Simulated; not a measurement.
**S: single-point calculation**

System: S (P6₃/mmc, 2 atoms in the cell).
Method: DFT, PBEsol, all-electron PAW with datasets made for the crystal, scalar-relativistic, no spin polarisation.

It belongs to a series of runs on one base structure; here: volume scaled by 0.68, crystal datasets. Figures and captions count atoms from 1; the log counts them from 0 in places.

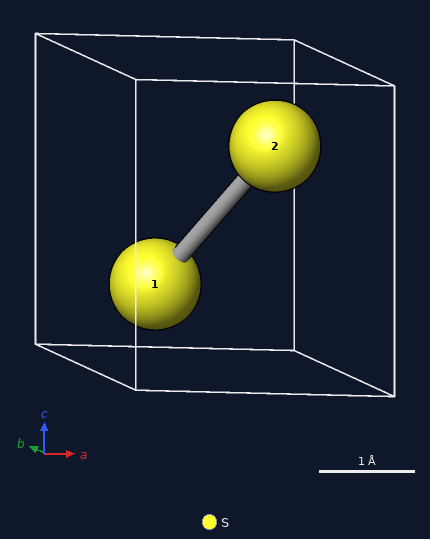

Fig. 1: The input geometry (ball-and-stick view of the cell of the calculation, seen slightly off an axis; atoms are numbered from 1 in the order of the input). An atom can appear more than once, as a periodic image. Near neighbours in the periodic cell (some may lie outside the picture): S has 6 S at 2.30 Å.

The input
```yaml
crystal:
  lattice:
    - [2.7460678605, 0.0, 0.0]
    - [-1.3730339302, 2.3781645277, 0.0]
    - [0.0, 0.0, 3.3318634043]
  atoms:
    - { symbol: S, position: [0.3333333333, 0.6666666667, 0.25] }
    - { symbol: S, position: [0.6666666667, 0.3333333333, 0.75] }
kpoints:
  mp_grid: { grid: [15, 15, 8] }
scf:
  occupations: { method: fermi_dirac, width: 0.05 }
hamiltonian:
  xc: pbesol
  pseudopotentials: { kind: all_electron, datasets: crystal }
output:
  forces: true
  stress: true
  eigenvalues: true
```

Run as:
```bash
dft run input.yaml --threads 1 --pin off --max-ram 2048MiB --backend cpu --events-out ev --progress --plain --runs-dir out
```

Log
```
hamiltonian.pseudopotentials.datasets: crystal makes datasets for this crystal and solves the spheres of its atoms anew in each pass: cutoff 360.0 eV, the density's 1440.0 eV; recipe 819cdfd8c623.33, for an error of 0.50 meV an atom under PBE, 1.0 meV for the cell; an energy difference from a run of another recipe may be off by several times the error for the cell, under r2SCAN by more, where some 0.1 meV an atom stays at smaller errors; S in spheres of 1.148 Å, 6 of its electrons in bands
Engine: dft, aarch64-unknown-linux-gnu
Pseudopotentials: kind: all_electron
Pseudopotential: S, paw, valence charge 6, recommended cutoff 360 eV (normal), crystal/all_electron/pbesol/scalar/gaussian/S, Koelling and Harmon's equation, gaussian nucleus
Functional definition: PBEsol
  exchange = pbesol_x
  correlation = pbesol_c
Crystal: 2 atoms, lattice volume = 21.759 Å³
Basis set: ecut = 360 eV, 341 PW (Γ), exchange–correlation on 36×36×48 points (8 copies of the dense FFT grid, shifted against one another)
Bands: 10, of which v1, the nominal top of the filled ones, is band 6 counted from 1 (5 counted from 0)
Symmetry: 24 space group operations
Space group: P63/mmc (ITA 194), of the structure as read, at distance tolerance 2.8e-5 Å
k-points: 135 of 1800
Non-local potential: S, projectors of the file, l = 0: 1, l = 1: 1, l = 2: 2
PAW form: soft (Blöchl's): semilocal exchange-correlation on the pseudo side does not see the compensation charge
PAW one-centre angular grid: S, 110 points (default); XC on its mesh's 1929 points in the sphere
Initial density: superposition of atomic densities (neutral atoms: chi_scale 0, normalization atom)
Initial wavefunctions: pseudopotential atomic-orbital guess
Functional: x = pbesol(κ = 0.804, μ = 0.12345679012345678), c = pbesol(β = 0.046)
iter 1 solved again at ethr=5.69e-4 eV; its pass at ethr=1.00e-1 eV (dr2=6.83e-2 eV) is discarded
SCF iter   1: F=—  HF=-21688.253941 eV  |F-HF|=—  |Δ(HF+E_count)|=         —  Δρ=2.60e-2  dr2=6.66e-2  ethr=5.69e-4  ⟨swp⟩=4.9  Hψ=9393  notcnv=0
preconditioner: auto → none  [metal: Δε(μ)=0.034 eV  Ē_g=13.828 eV  σ=0.050 eV  W_gap=0.17  n_scr=2 (ndim 8)  ℏωp=27.6 eV  f_vac=0.000  D(μ)=0.76/eV (n_scr^D=2)  sad-step TF]
SCF iter   2: F=—  HF=-21688.265939 eV  |F-HF|=—  |Δ(HF+E_count)|=   1.20e-2  Δρ=1.55e-2  dr2=2.55e-2  ethr=5.55e-4  ⟨swp⟩=2.0  Hψ=2291  notcnv=0  defer=4
iter 3 solved again at ethr=1.84e-6 eV; its pass at ethr=2.12e-4 eV (dr2=2.20e-4 eV) is discarded
SCF iter   3: F=—  HF=-21688.270428 eV  |F-HF|=—  |Δ(HF+E_count)|=   4.49e-3  Δρ=1.67e-3  dr2=2.34e-4  ethr=1.84e-6  ⟨swp⟩=3.0  Hψ=6255  notcnv=0  defer=1
SCF iter   4: F=—  HF=-21688.270490 eV  |F-HF|=—  |Δ(HF+E_count)|=   6.18e-5  Δρ=5.09e-4  dr2=2.17e-5  ethr=1.84e-6  ⟨swp⟩=2.0  Hψ=2192  notcnv=0
SCF iter   5: F=—  HF=-21688.270503 eV  |F-HF|=—  |Δ(HF+E_count)|=   1.32e-5  Δρ=1.55e-5  dr2=1.58e-8  ethr=1.81e-7  ⟨swp⟩=2.0  Hψ=2188  notcnv=0
SCF iter   6: F=-21688.270503 eV  HF=-21688.270503 eV  |F-HF|=1.44e-9  |Δ(HF+E_count)|=   2.13e-7  Δρ=4.56e-6  dr2=4.43e-9  ethr=1.31e-10  ⟨swp⟩=3.9  Hψ=3335  notcnv=0
8 of the run's printed levels, from 25.03 eV on, may lie off, as they stand: their residual norms reach 0.0012 eV (residual_norms_ev in the JSON report holds each one's)
SCF 1 converged in 6 iterations: F = -21688.270501 eV  dr2 = 4.43e-9
  Residual-converged pass: ⟨swp⟩=2.4  Hψ=2204  notcnv=0  max |occ|·‖R‖ = 5.3e-6 eV (tolerance 5.3e-6 eV)  dr2=4.52e-9  dr2_onsite=3.25e-9  max |Δocc| = 1.1e-9
  greatest PAW one-centre occupation: 0.808 electrons in one spin orbital (limit 2), on the S atom at site 1 (counted from 0), in its partial waves of l = 0
SCF converged after 6 iterations
Free energy (F): -21688.270501 eV
Harris-Foulkes:  -21688.270501 eV  (|F-HF|=1.44e-9)
Internal energy: -21688.264020 eV  (E = F + TS)
E sigma→0 (E₀):  -21688.267261 eV
Entropy (-TS):   -0.006481 eV (-3.241 meV/atom)
Past the cutoff: the bands carry plane waves up to 1.75 times it, of which those up to 1.5 times it add -0.000040 eV an atom, each by itself; the spheres take 0.000039 eV an atom off the energy for waves past 1.75 times it
By the cutoff:   a pressure is off by up to 0.005 GPa (1.2 times the spheres' own share and the shells' term, over an atom's volume, and 0.004 GPa: a bound that held against runs at twice the plane waves)
Past the cutoffs: a stress includes 0.0005 GPa for waves and charges beyond them, in addition to the slope of what the spheres take
In the spheres:  the bands' charges fall short by 1.1e-6 e at most (sound up to 1e-3)
Fermi energy:    18.160271 eV
--- Per-component energies (eV) ---
  E_band       = 111.649892
  E_kinetic    = 246.324011
  E_local      = 36.581257  (includes V_loc(G=0)·N_el)
  E_nonlocal   = -26.917780
  E_hartree    = 16.767917
  E_xc         = -155.965650
  E_vxc        = -203.003964  (∫ρ·V_xc dr)
  E_paw        = -21666.439851  (= ΣΔE_a)
  E_vpaw       = -506.161461  (= ΣTr[D̂ρ^β])
  E_ewald      = -669.905148
  E_smearing   = -0.006481  (= −TS)
  E_closure    = 531.291224  (closes the sum)
  Σ components = -21688.270501   (vs F -21688.270501, Δ=0.00e0)
  The terms above E_closure are by the made datasets' own strengths, without shells solved beside the bands.
--- Forces (eV/Å), atoms counted from 1 ---
  atom   1  S      0.00000000    -0.00000000    -0.00000000
  atom   2  S     -0.00000000     0.00000000     0.00000000
  max |Σ_I F_I| component: 0.00e0 eV/Å
--- Stress (GPa, compression-positive) ---
       65.579643      -0.000000      -0.000000
       -0.000000      65.579643      -0.000000
       -0.000000      -0.000000      65.599241
  P = ⅓ Tr σ = 65.5862 GPa (655.862 kbar)
--- Band table (eV; the first three rows and the last of 135) ---
  k-point 0: bands = ["-3.9494", "7.9928", "8.3838", "16.3329", "16.3329", "20.2379", "20.2379", "22.3144", "25.5455"]
  k-point 1: bands = ["-3.7530", "5.4335", "11.1966", "16.4894", "16.4894", "20.2296", "20.2296", "22.5622", "25.1111"]
  k-point 2: bands = ["-3.1651", "2.9988", "14.3390", "16.9502", "16.9502", "20.0726", "20.0726", "23.3373", "23.9534"]
  k-point 134: bands = ["4.6325", "4.6325", "7.4518", "7.4518", "10.4838", "10.4838", "24.2607", "24.2607", "31.0154"]
```

Key numbers

- outcome: converged
- space group (tolerance 0.01 Å): P6₃/mmc (194)
- electrons in bands (core shells apart): 12
- free energy: −21688.2705 eV
- Fermi energy: 18.160 eV
- pressure: 65.59 GPa
- largest force (length of the vector): under 0.001 eV/Å
- hardware: 1 thread of Arm Neoverse V1, 112 GiB of memory available, shared host
- wall time: 6.2 s
- peak memory: 0.36 GiB

Notes

Warnings of the run: some printed levels are not accurate. The cell is under a pressure of 66 GPa at this level, so it is not at its equilibrium volume.
